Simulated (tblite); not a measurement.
Molecular dynamics of C₄H₃F₃O₂ (part 1 of 2)

- system: C₄H₃F₃O₂
- method: GFN2-xTB Langevin dynamics, gas phase (tblite 0.8.0)

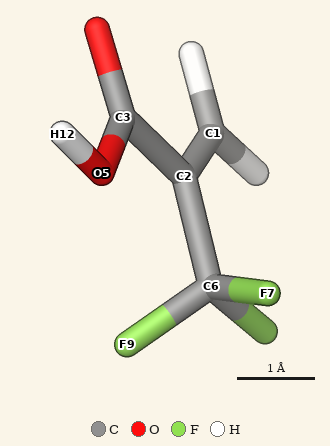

Fig. 1: The structure as given in the input (stick view, seen at a tilt; atoms are numbered from 1 in the order of the input). Bond lengths as drawn: C–C 1.33 to 1.51 Å, C–F 1.34 Å, C–H 1.08 Å, C–O 1.20 to 1.33 Å and H–O 0.97 Å.

The input:
```
{"job": {"dt": 1.5, "steps": 8000, "equilibration": 400, "friction": 0.005, "h_mass": 4.0, "temperature": 150, "xc": "GFN2-xTB", "basis": "xTB", "kind": "md"}, "charge": 0, "multiplicity": 1}
C     -0.723283     1.494142     0.396001
C     -0.179468     0.326248     0.074441
C      1.265185     0.055437     0.350882
O      2.000554     0.851678     0.866900
O      1.636554    -1.159275    -0.037795
C     -0.970598    -0.780142    -0.579194
F     -0.482147    -1.116871    -1.780378
F     -2.250537    -0.429535    -0.778167
F     -0.997663    -1.895999     0.161578
H     -0.109624     2.248551     0.860416
H     -1.759590     1.719781     0.210448
H      2.575410    -1.316760     0.150759
```

The first line tells a small driver script what to run in tblite; the rest is the geometry in Å.

Launched with:
```bash
OMP_NUM_THREADS=1 python <driver script> task.json out
```

Output:
```
t/fs     T/K   E - E0/eV
     0.0    184.5    -0.0000
   525.0     82.6     0.1674
  1050.0    117.1     0.1283
  1575.0    196.4     0.2430
  2100.0    214.4     0.1644
  2625.0    113.9     0.1556
  3150.0    155.9     0.1733
  3675.0    203.1     0.2304
  4200.0    151.3     0.1895
  4725.0    164.6     0.2683
  5250.0    132.0     0.1864
  5775.0    208.4     0.1676
  6300.0    121.1     0.1432
  6825.0    139.7     0.2007
  7350.0    137.8     0.1767
  7875.0    182.4     0.1943
  8400.0    148.2     0.1407
  8925.0    159.9     0.2407
  9450.0    164.3     0.2240
  9975.0    128.8     0.1531
 10500.0    148.0     0.1747
 11025.0    184.1     0.2058
 11550.0    112.0     0.1695
 12075.0    198.9     0.1673
 12600.0    201.7     0.1568
```

Trajectory as extended XYZ (Å, eV, eV/Å), 25 frames, from step=0 to step=8400:
```
12
Properties=species:S:1:pos:R:3:forces:R:3 step=0 time_fs=0.0 energy=-881.85722 temperature=184.5
C    -0.7233    1.4941    0.3960    0.0010   0.0000   0.0000
C    -0.1795    0.3262    0.0744   -0.0010   0.0010  -0.0030
C     1.2652    0.0554    0.3509   -0.0030   0.0010   0.0010
O     2.0006    0.8517    0.8669    0.0000  -0.0010  -0.0010
O     1.6366   -1.1593   -0.0378    0.0000   0.0010   0.0020
C    -0.9706   -0.7801   -0.5792    0.0010   0.0000   0.0010
F    -0.4821   -1.1169   -1.7804   -0.0010   0.0010   0.0020
F    -2.2505   -0.4295   -0.7782    0.0010   0.0000  -0.0010
F    -0.9977   -1.8960    0.1616    0.0000   0.0000   0.0000
H    -0.1096    2.2486    0.8604    0.0000  -0.0020   0.0010
H    -1.7596    1.7198    0.2104    0.0020  -0.0010  -0.0010
H     2.5754   -1.3168    0.1508    0.0000   0.0010  -0.0010
12
Properties=species:S:1:pos:R:3:forces:R:3 step=350 time_fs=525.0 energy=-881.68983 temperature=82.6
C    -1.0289    1.6184    0.9276    0.7690  -0.0910  -0.7180
C    -0.4352    0.7211    0.1404    0.7210  -0.3230  -0.0170
C     1.0414    0.7439   -0.2140    0.6190   0.6640   0.3220
O     1.8209    1.6594   -0.0274   -1.2320  -0.8500  -0.0550
O     1.4112   -0.4103   -0.7604    0.6770  -0.0720  -0.1760
C    -1.1905   -0.4831   -0.4241    0.1990   0.1560   1.2220
F    -1.1139   -0.5752   -1.7213   -0.1430   0.1780  -1.2850
F    -2.4718   -0.4324   -0.0596   -0.7120   0.2940  -0.2120
F    -0.8022   -1.6795    0.0420    0.5750  -0.0640   0.3430
H    -0.4359    2.4365    1.3256   -0.3310  -0.1960  -0.0640
H    -2.0868    1.5581    1.0470   -0.3060   0.1600   0.4540
H     2.3805   -0.4358   -0.9734   -0.8350   0.1440   0.1860
12
Properties=species:S:1:pos:R:3:forces:R:3 step=700 time_fs=1050.0 energy=-881.72895 temperature=117.1
C    -1.2648    1.6088    1.2949   -0.5050  -0.3450  -0.8340
C    -0.6940    0.8395    0.3524   -0.8260   0.3190   0.4180
C     0.7697    0.9825    0.1511    0.3040  -0.6950  -0.1840
O     1.3876    1.9492    0.4965    0.1120   0.1000  -0.0650
O     1.3344   -0.1146   -0.3793    0.4090   0.6000  -0.0100
C    -1.4848   -0.2427   -0.3737   -0.2460   0.3940   0.5360
F    -1.3735   -0.2557   -1.6972    0.5440  -0.0780  -0.0920
F    -2.8154   -0.0999   -0.1725    0.1720   0.0020   0.2660
F    -1.1561   -1.4410    0.1217   -0.0280  -0.1840  -0.2850
H    -0.6316    2.3535    1.7496   -0.2120  -0.0380   0.2240
H    -2.3476    1.5591    1.5072    0.9270   0.0780  -0.0270
H     2.3078    0.0228   -0.4730   -0.6520  -0.1520   0.0520
12
Properties=species:S:1:pos:R:3:forces:R:3 step=1050 time_fs=1575.0 energy=-881.61417 temperature=196.4
C    -1.6207    0.6594    1.2801    0.4010   0.6520   0.4500
C    -0.8004    0.2355    0.3283    1.2290   0.5240  -0.0830
C     0.6524    0.7156    0.1821   -0.3220   1.1670   2.1230
O     1.2422    1.3115    1.0785   -0.7980  -1.1850  -1.7870
O     1.0692    0.4726   -1.0344    0.8360  -0.1180  -0.4220
C    -1.2156   -0.7538   -0.7323    1.1370   0.7130   0.2030
F    -1.1511   -0.3014   -1.9882   -0.0060   0.2120  -0.2310
F    -2.4497   -1.0725   -0.5157   -1.8120  -1.0890  -0.0080
F    -0.4443   -1.8534   -0.7021   -0.1340  -0.2000   0.0680
H    -1.2989    1.3692    2.0515    0.1620  -0.3740  -0.5240
H    -2.6534    0.3958    1.3601   -0.2390  -0.3430  -0.1620
H     1.9999    0.7134   -1.2400   -0.4540   0.0410   0.3710
12
Properties=species:S:1:pos:R:3:forces:R:3 step=1400 time_fs=2100.0 energy=-881.69280 temperature=214.4
C    -1.4465    0.4938    1.4155   -0.1840   0.2400  -0.9990
C    -0.8299    0.2606    0.2615   -0.3280  -0.3830   0.0930
C     0.5400    0.7418   -0.0532    0.5730   0.4070  -0.4070
O     1.0765    1.6015    0.5951    0.0340  -0.0400   0.1400
O     1.1411    0.1989   -1.1361   -0.7130   0.1470   0.8330
C    -1.4269   -0.6717   -0.7359    0.0520  -0.2190  -0.5260
F    -1.3745   -0.1621   -1.9853   -0.1790  -0.3540   0.2860
F    -2.7027   -1.0247   -0.5026    0.2000   0.2870  -0.0370
F    -0.7274   -1.8113   -0.7100    0.0350  -0.3980  -0.3930
H    -1.0079    1.1977    2.0488    0.6130   0.6510   1.0980
H    -2.4475    0.1806    1.6226   -0.1470  -0.2980   0.0230
H     2.0169    0.6032   -1.2258    0.0440  -0.0390  -0.1100
12
Properties=species:S:1:pos:R:3:forces:R:3 step=1750 time_fs=2625.0 energy=-881.70161 temperature=113.9
C    -1.0434    0.9131    1.7627    0.0900   0.6370   0.3610
C    -0.7163    0.4673    0.5547   -0.5730  -0.4020   0.8250
C     0.4730    0.9862   -0.1250    1.0560   0.8500  -0.8870
O     1.0924    1.9724    0.2000   -0.4310  -0.3790   0.3550
O     0.8570    0.2665   -1.1820    0.4790  -0.3560   0.0560
C    -1.4823   -0.6997    0.0093   -0.1270  -0.1690  -0.3460
F    -1.9801   -0.4623   -1.2126   -0.1950   0.0440   0.1260
F    -2.5174   -1.0039    0.8255    0.2170  -0.0750  -0.4710
F    -0.7441   -1.8064   -0.1147    0.0580  -0.1600   0.1720
H    -0.5066    1.7658    2.1339    0.2460   0.1470   0.1420
H    -1.8183    0.5491    2.4212   -0.0180  -0.1500  -0.3930
H     1.7735    0.5135   -1.4594   -0.8030   0.0140   0.0590
12
Properties=species:S:1:pos:R:3:forces:R:3 step=2100 time_fs=3150.0 energy=-881.68396 temperature=155.9
C    -1.1253    0.0274    1.6958   -0.0260  -0.2200   0.5570
C    -1.1548   -0.1294    0.3811   -0.7930  -0.5540  -0.2700
C    -0.2934    0.6252   -0.5579    0.3610  -0.2890   0.8740
O     0.3671    1.5465   -0.1661    0.1860   0.4920  -0.5020
O    -0.2461    0.0671   -1.7505    0.7320   1.3040  -1.0720
C    -2.0633   -1.1451   -0.2912    0.7180  -1.1770  -0.4170
F    -2.8235   -0.6233   -1.2615    0.2080  -0.1270   0.3240
F    -2.8724   -1.8034    0.5492    0.0460   0.3530  -0.0600
F    -1.3068   -2.1657   -0.8822   -0.7100   1.0500   0.4780
H    -0.4790    0.7469    2.1991   -0.2200  -0.2520  -0.4170
H    -1.7326   -0.6213    2.3230    0.1040   0.3010  -0.0680
H     0.3218    0.6443   -2.3466   -0.6060  -0.8810   0.5730
12
Properties=species:S:1:pos:R:3:forces:R:3 step=2450 time_fs=3675.0 energy=-881.62679 temperature=203.1
C    -1.4665   -0.4702    2.1664   -0.9510   0.4460   0.0730
C    -1.4895   -0.6002    0.8420    1.9950   1.5640   0.5010
C    -0.4398    0.2509    0.0774   -0.2880   0.4490   1.4750
O     0.2636    1.0722    0.6492   -0.9900  -1.3810  -1.1330
O    -0.4911    0.0295   -1.2199    0.2560   0.2950   0.1920
C    -2.3134   -1.5308    0.0640    0.2020   0.3410  -0.8260
F    -3.1818   -0.8958   -0.7525    0.1050  -0.2030  -0.0150
F    -3.0205   -2.3115    0.8453   -0.5560  -0.7920   0.2920
F    -1.5106   -2.2899   -0.7090   -0.4470  -0.3030  -0.0390
H    -0.7868    0.2701    2.5712   -0.0130  -0.2630   0.0620
H    -2.2454   -0.8649    2.8215    0.5540  -0.1790  -0.2580
H     0.1259    0.6308   -1.6583    0.1330   0.0270  -0.3230
12
Properties=species:S:1:pos:R:3:forces:R:3 step=2800 time_fs=4200.0 energy=-881.66770 temperature=151.3
C    -2.2832   -0.4610    2.4765    0.0550   0.8220   0.6770
C    -1.8099   -0.8392    1.3171    1.1920   0.2400  -1.5840
C    -0.6803   -0.0742    0.6478    0.0360   2.1750   1.3960
O    -0.2243    0.9604    1.1378   -0.5830  -1.9850  -0.8300
O    -0.3640   -0.5482   -0.5277    0.4570  -0.4150  -0.6600
C    -2.4180   -1.9632    0.5310   -0.1270   0.7980   0.0300
F    -2.9170   -1.5674   -0.6601    0.2490  -0.1890   0.1450
F    -3.4604   -2.3903    1.2358   -0.5120  -0.9580  -0.0790
F    -1.5674   -2.9594    0.3208   -0.1130  -0.3380  -0.1220
H    -1.7781    0.3924    2.9090   -0.2260  -0.1020   0.3170
H    -3.1393   -0.9109    2.9325   -0.0470  -0.0370   0.2710
H     0.3550   -0.0764   -1.0027   -0.3810  -0.0120   0.4410
12
Properties=species:S:1:pos:R:3:forces:R:3 step=3150 time_fs=4725.0 energy=-881.58892 temperature=164.6
C    -2.0029    0.2815    2.1412   -0.2750   0.4530   0.6930
C    -1.7625   -0.2111    0.9348    0.0450  -0.7890  -0.0110
C    -0.7016    0.3618    0.0793    2.3480   0.3020   0.5270
O     0.1718    1.0825    0.5467   -1.1920  -0.4380  -0.4940
O    -0.5837   -0.1258   -1.1584   -0.6040  -0.1470   0.5090
C    -2.4808   -1.4169    0.3739   -0.8590   0.1020  -0.5160
F    -3.2131   -0.9646   -0.6643   -0.3470  -0.1940  -0.1350
F    -3.3601   -1.9442    1.2576    0.4620   0.1070  -0.2920
F    -1.7718   -2.4459   -0.1378    0.0410   0.6540   0.6870
H    -1.3875    1.1160    2.4775   -0.2810  -0.1360  -0.1750
H    -2.7991   -0.0337    2.8296    0.5990  -0.1370  -0.5520
H     0.2911    0.0956   -1.5014    0.0630   0.2240  -0.2420
12
Properties=species:S:1:pos:R:3:forces:R:3 step=3500 time_fs=5250.0 energy=-881.67085 temperature=132.0
C    -1.0514   -0.4953    1.7589   -0.0430   0.3270  -0.8470
C    -1.3018   -0.7233    0.4641   -0.3940   0.3950   0.4460
C    -0.7274    0.1593   -0.5922    1.6440   1.7460   1.3030
O    -0.1143    1.1802   -0.2872   -0.9520  -1.2770  -0.4930
O    -0.8712   -0.2534   -1.8180   -0.5730  -0.7600  -0.3380
C    -2.2546   -1.7804   -0.0030   -0.3040  -0.6310  -0.5530
F    -3.0124   -1.3935   -1.0823    0.3340  -0.3820   1.2960
F    -3.0888   -2.2069    0.9919    0.5460   0.2980  -1.0370
F    -1.5524   -2.8628   -0.4377   -0.5440   0.3000   0.3020
H    -0.3693    0.3033    2.0071    0.0180  -0.0690   0.0200
H    -1.5498   -1.0076    2.5486   -0.0530  -0.3440   0.2320
H    -0.5703    0.3863   -2.4633    0.3200   0.3970  -0.3300
12
Properties=species:S:1:pos:R:3:forces:R:3 step=3850 time_fs=5775.0 energy=-881.68964 temperature=208.4
C    -1.8837    0.0518    1.9948    0.2800   0.8240  -0.1900
C    -1.5518   -0.4522    0.8223    0.3080   0.6320  -1.3670
C    -0.7500    0.4080   -0.1741   -0.1330   0.4090   0.2560
O    -0.0992    1.3754    0.1277   -0.2490  -0.3740   0.5700
O    -0.8785    0.0503   -1.4378   -0.5220  -0.9250  -0.2660
C    -2.0030   -1.8349    0.3786    1.3280   0.4110   0.5870
F    -2.9880   -1.8439   -0.4986   -0.3700  -0.0020  -0.0260
F    -2.3344   -2.5619    1.4533   -0.5450  -0.1550  -0.0250
F    -0.9700   -2.4912   -0.1646    0.1600  -0.2460  -0.3900
H    -1.6463    1.0832    2.2245    0.2030  -0.2170   0.0260
H    -2.3973   -0.5035    2.7263   -0.5340  -0.4660   0.5840
H    -0.3858    0.6032   -2.0649    0.0730   0.1080   0.2410
12
Properties=species:S:1:pos:R:3:forces:R:3 step=4200 time_fs=6300.0 energy=-881.71404 temperature=121.1
C    -1.5295   -0.3570    2.4416    0.1760   0.7320  -0.1000
C    -1.3304   -0.3834    1.1266   -0.2140  -0.4280   0.5720
C    -0.8935    0.7984    0.3433    0.5710   1.4040   0.2810
O    -0.9275    1.9377    0.7652   -0.2310  -0.9210  -0.0830
O    -0.3587    0.5203   -0.8400   -0.1660  -0.0730  -0.1910
C    -1.7325   -1.6081    0.3701   -0.1160   0.1960  -0.8350
F    -2.5069   -1.1852   -0.6590   -0.2880  -0.4540   0.0770
F    -2.4342   -2.4777    1.1039   -0.1180   0.1180  -0.0980
F    -0.7532   -2.3110   -0.1896    0.3940  -0.1070  -0.0040
H    -1.3819    0.5897    2.9384    0.1130  -0.1090   0.1970
H    -1.8427   -1.2090    3.0147   -0.0590  -0.0250  -0.0220
H    -0.1119    1.3473   -1.3045   -0.0630  -0.3330   0.2060
```

Cost: the tblite run behind this (12 atoms in its input) took 47 s on one thread of Intel Xeon at 2.8 GHz, with a peak memory of 0.46 GiB. The host was shared, so the time is rough.
